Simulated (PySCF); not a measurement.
```xyz
14

C     0.3690    2.2221   -0.5288
C     0.2383    0.9107   -0.2793
C     1.4025    0.1620    0.2001
N     1.3757   -1.0826    0.4118
O    -0.9241    0.2972   -0.5026
Si   -1.7722   -0.9660    0.1107
O    -1.0274   -2.3905   -0.0359
H    -0.4645    2.7981   -0.8874
H     1.3027    2.7334   -0.3875
H     2.2889    0.7907    0.3438
H     2.2480   -1.4872    0.7425
H    -2.0649   -0.6731    1.5141
H    -2.9063   -0.9506   -0.7930
H    -0.0666   -2.3647    0.0693
```

Geometry: GFN2-xTB.

These are results of PBE0/pcSseg-1, SCF density, gas phase, non-relativistic in PySCF, not measurements.

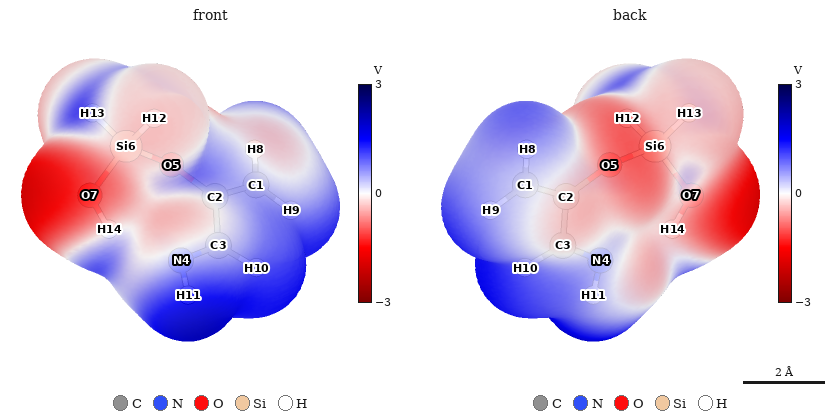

C₃H₇NO₂Si. The molecular electrostatic potential painted on the density surface at 0.002 e/bohr³, seen from the front and from behind; red is negative and blue positive.

Question: Where is the surface potential most negative and most positive?

Answer: The most negative region (about −1.8 V) lies over O7, the most positive (about +2.0 V) over H11. O7 is a likely acceptor of a hydrogen bond.

Question: What dipole moment does the calculation give?

Answer: Its dipole moment is 4.06 D.

Run time: the PBE0/pcSseg-1 NMR shielding run behind this (14 atoms in its input) took 46 s of wall time on one thread of Arm Neoverse N1, with a peak memory of 0.74 GiB. The host was shared with other jobs, which can slow a run.
